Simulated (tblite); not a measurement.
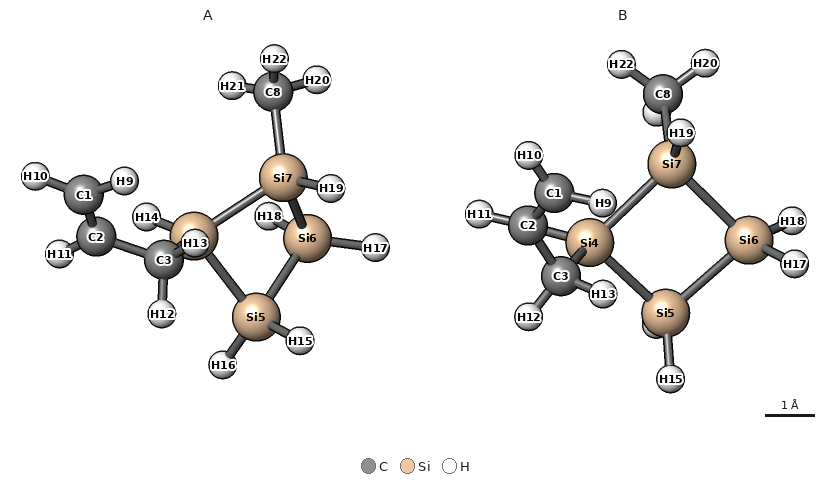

Two geometries of C4H14Si4, drawn at one scale. One is the start of a relaxation, the other its converged end. Style: ball-and-stick. Shown from a free direction.

Level of theory: GFN2-xTB geometry optimisation, gas phase in tblite 0.8.0. 

> Which one is relaxed?

Structure B is the relaxed one. The atom that moves furthest after the best rigid fit is H18 (2.54 Å). Largest moves by element: H 2.54 Å, Si 1.26 Å, C 1.21 Å. Near-neighbour distances that change, for instance: Si5–Si7 3.023 → 3.349 Å, Si4–Si7 2.213 → 2.372 Å, Si5–Si6 2.243 → 2.357 Å, Si6–Si7 2.265 → 2.370 Å. Among the angles between lasting bonds that change: H15–Si5–H16 117.3° → 102.8°, H17–Si6–H18 116.5° → 102.5°, C3–Si4–H14 117.2° → 104.2°. Among other motions, torsion angles change about Si4–Si5 by about 50°, C3–Si4 by about 50°, Si6–Si7 by about 45°. The energy falls by 33.6 kcal/mol in 256 geometry steps. Cost: 3.4 s on 1 thread of Arm Neoverse V1 (shared host).
